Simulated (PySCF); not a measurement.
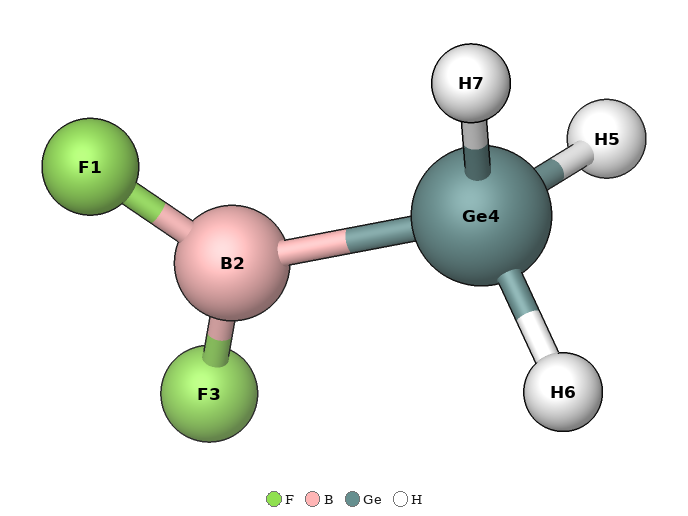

The geometry was computed by an optimisation with PBE0-D3(BJ)/def2-SVP. No frequency run is at hand to confirm it as a minimum. Properties computed with delta-SCF UKS SCAN, def2-TZVP on the ionised atom, pcseg-1 elsewhere, spin-free X2C (PySCF 2.14.0).

Give the core-electron binding energies (to vacuum) of F1 1s, B2 1s.

```json
{"atom": "F1", "level": "1s", "binding energy (eV)": "694.5"}
{"atom": "B2", "level": "1s", "binding energy (eV)": "200.0"}
```

Time and hardware: the PySCF run behind this (7 atoms in its input) took 6 s on one thread of Arm Neoverse V1, with a peak memory of 0.43 GiB. The host was shared, so the time is rough.
